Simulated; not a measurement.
# In2S3 (alpha (ferroelectric) quintuple layer): band edges against the vacuum level, part 2 of 2

Aim: where the band edges of In2S3 (alpha (ferroelectric) quintuple layer) lie below the vacuum, level by level.

Density functionals and G0W0, plane waves, PAW, Coulomb interaction cut off across the vacuum. Known limits of the many-body steps: not at the basis limit; coarse mesh for a sheet; no spin-orbit coupling.

So far. Step 5 (G0W0@PBE, 116 bands, 6×6×1 mesh): The gap on the mesh goes from 1.16 eV to 2.38 eV, a correction of +1.22 eV. Between the two edge states, bare exchange in place of the xc potential would open the gap by 6.11 eV, and correlation takes back 4.89 eV. Step 6 (G0W0@PBE, 288 bands, 6×6×1 mesh): Against the run with 6×6×1 mesh, 94 empty bands, screening to 19.5 eV, the gap moves by −0.09 eV.

### Step 7. G0W0@PBE, 594 bands, 6×6×1 mesh

Level of this step: G0W0 on PBE, plane waves, PAW.

The input, input.yaml:

```yaml
crystal:
  lattice:
    - [3.9280832381, 0.0, 0.0]
    - [-1.9640416191, 3.4018198724, 0.0]
    - [0.0, 0.0, 36.0]
  atoms:
    - { symbol: S, position: [0.0, 0.0, 0.5887208904] }
    - { symbol: In, position: [0.3333333333, 0.6666666667, 0.5569093653] }
    - { symbol: S, position: [0.3333333333, 0.6666666667, 0.489955579] }
    - { symbol: In, position: [0.6666666667, 0.3333333333, 0.4447571059] }
    - { symbol: S, position: [0.0, 0.0, 0.4112791096] }
  periodic: [true, true, false]
kpoints:
  mp_grid: { grid: [6, 6, 1] }
hamiltonian:
  xc: pbe
scf:
  occupations: { method: fixed }
  convergence: { dr2_threshold: 1.0e-10 }
gw:
  n_empty_bands: 572
  ecut_chi: 65.0
  qp_bands: [v2, c2]
  qp_kpoints: band_edges
  screening: { model: contour_deformation }
```

Launch:

```
$ dft run input.yaml --threads 8 --pin off --max-ram 17510MiB --backend cpu --events-out ev --progress --plain --runs-dir out
```

Numbers of over 12 decimals in the logs are rounded to 6 here.

Output:

```text
[...]
Crystal: 5 atoms, lattice volume = 481.055 Å³
Basis set: ecut = 420 eV, 9529 PW (Γ)
Bands: 27, of which v1, the nominal top of the filled ones, is band 22 counted from 1 (21 counted from 0)
Symmetry: 6 space group operations
[...]
k-points: 7 of 36 (time reversal used)
[...]
1    24     -3.0722   -10.4096    -3.4991   -14.6863  0.7585    -2.2752    -2.2945  root
[...]
6    21     -7.6718   -17.7181     2.2577   -14.8820  0.7162    -8.2670    -8.2501  root
     6    22     -6.4845   -17.7127     2.4178   -14.7092  0.7120    -7.0838    -7.0702  root
     6    23     -3.4069    -8.8273    -3.3706   -12.8606  0.7679    -2.7324    -2.7443  root
     6    24     -3.2731   -10.5175    -3.6821   -15.1146  0.7536    -2.3284    -2.3581  root
[key lines of the parts left out:]
SCF converged after 11 iterations
Free energy (F): -13904.574140 eV
Fermi energy:    -6.335287 eV
```

Run time: 2.8 min. Hardware: 8 threads of Intel Xeon 6975P-C (Granite Rapids), shared host; peak memory 13 GiB.

Numbers from this step:

- bands summed: 594
- plane waves in the screening matrix: 605
- G0W0 gap on the mesh: 2.320 eV
- k of the valence top: 0, 0.1667, 0
- k of the conduction bottom: 0, 0, 0
- starting gap on the mesh: 1.163 eV
- least direct G0W0 gap on the computed points: 2.390 eV

Against the run with 6×6×1 mesh, 266 empty bands, screening to 39 eV, the gap moves by +0.03 eV.

### Step 8. G0W0@PBE, 1073 bands, 6×6×1 mesh

Changes to input.yaml since step 7:

```diff
@@ -18,6 +18,5 @@
   occupations: { method: fixed }
-  convergence: { dr2_threshold: 1.0e-10 }
 gw:
-  n_empty_bands: 572
-  ecut_chi: 65.0
+  n_empty_bands: 1051
+  ecut_chi: 97.5
   qp_bands: [v2, c2]
```

Output:

```text
[...]
Crystal: 5 atoms, lattice volume = 481.055 Å³
Basis set: ecut = 420 eV, 9529 PW (Γ)
Bands: 27, of which v1, the nominal top of the filled ones, is band 22 counted from 1 (21 counted from 0)
Symmetry: 6 space group operations
[...]
k-points: 7 of 36 (time reversal used)
[...]
1    24     -3.0722   -10.4096    -3.6644   -14.6863  0.7554    -2.4491    -2.4599  root
[...]
6    21     -7.6717   -17.7181     2.1058   -14.8820  0.7123    -8.4272    -8.4020  root
     6    22     -6.4844   -17.7127     2.2591   -14.7092  0.7086    -7.2521    -7.2289  root
     6    23     -3.4069    -8.8272    -3.5046   -12.8605  0.7661    -2.8712    -2.8782  root
     6    24     -3.2731   -10.5175    -3.8493   -15.1146  0.7510    -2.5077    -2.5253  root
[key lines of the parts left out:]
SCF converged after 8 iterations
Free energy (F): -13904.574140 eV
Fermi energy:    -6.335244 eV
```

The job ended after 14 min (8 threads; peak memory 15 GiB; 85 min of CPU time).

This step gave:

```
bands summed                                 : 1073
plane waves in the screening matrix          : 1059
G0W0 gap on the mesh                         : 2.353 eV
k of the valence top                         : 0, 0.1667, 0
k of the conduction bottom                   : 0, 0, 0
starting gap on the mesh                     : 1.163 eV
least direct G0W0 gap on the computed points : 2.420 eV
```

Against the run with 6×6×1 mesh, 572 empty bands, screening to 65 eV, the gap moves by +0.03 eV.

### Step 9. Edges on one scale

Energies in eV below the vacuum level of the top face. Times are wall times on 8 threads of Intel Xeon 6975P-C (Granite Rapids), shared host, good to a factor of about two.

```
               level   mesh  ionisation potential  electron affinity  difference     time
                 PBE  6×6×1                  5.63               4.46        1.16    2.8 s
               HSE06  3×3×1                  6.13               4.11        2.02     31 s
                PBE0  3×3×1                  6.48               3.78        2.71     42 s
 G0W0@PBE, 116 bands  6×6×1                  5.75               3.37        2.38     17 s
 G0W0@PBE, 288 bands  6×6×1                  5.93               3.63        2.29     74 s
 G0W0@PBE, 594 bands  6×6×1                  6.15               3.83        2.32  2.8 min
G0W0@PBE, 1073 bands  6×6×1                  6.33               3.98        2.35   14 min
```

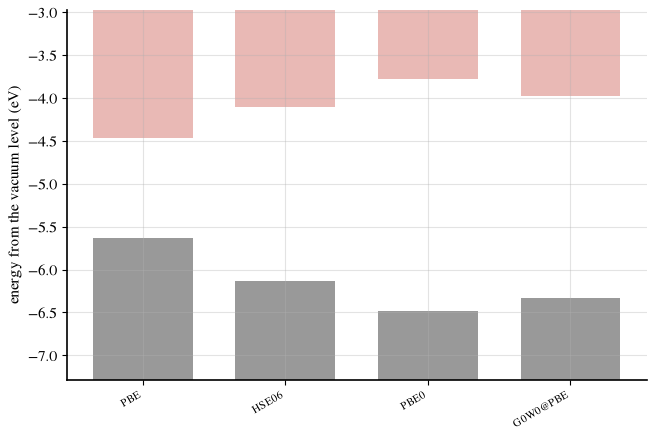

Valence (lower) and conduction (upper) bands against the vacuum level.

### Step 10. Outcome

```json
{
  "PBE": "IP 5.63 eV, EA 4.46 eV",
  "HSE06": "IP 6.13 eV, EA 4.11 eV",
  "PBE0": "IP 6.48 eV, EA 3.78 eV",
  "G0W0@PBE, 1073 bands (short of the band limit)": "IP 6.33 eV, EA 3.98 eV",
  "estimated G0W0 limit": "IP 6.55 eV, EA 4.16 eV",
  "known limits": "not at the basis limit; coarse mesh for a sheet; no spin-orbit coupling"
}
```

From 116 to 1073 bands the ionisation potential grows by +0.58 eV while the gap changes by −0.03 eV. A line in one over the bands estimates limits of 6.55 eV and 4.16 eV; the pair below gives 6.36 eV for the first, so the estimate is still climbing and is likely low. Against PBE, G0W0 at that limit moves the valence edge by −0.92 eV and the conduction edge by +0.31 eV. The sheet has a dipole: the vacuum levels of its two faces differ (by 1.41 eV in one of the runs), so the bottom face's values shift. Absolute G0W0 levels, the valence edge above all, usually converge more slowly with bands than the gap, and all values hold for this one mesh. The mesh in the plane is coarse for a sheet; gap and any exciton binding can still move on denser ones. The many-body steps are scalar-relativistic: spin-orbit coupling is not in them.

[Paths, hosts, dates, memory and timing lines, banners, echoed tables and standing remarks are left out of the program output.]

[Logs are printed without paths, hosts, clocks, repeated set-up lines and the standing remarks that a program may print on its own settings, such as how far it seeks lower states.]

[Runs of the session that timed out or met a known fault of the program may be left out.]

[Cells called generated may have been cut or substituted from an entry of the Crystallography Open Database or the Materials Project.]

[Hosts, paths, dates, database ids (printed as entryN), source tags and the programs' standing remarks are cut or masked in the printed files.]
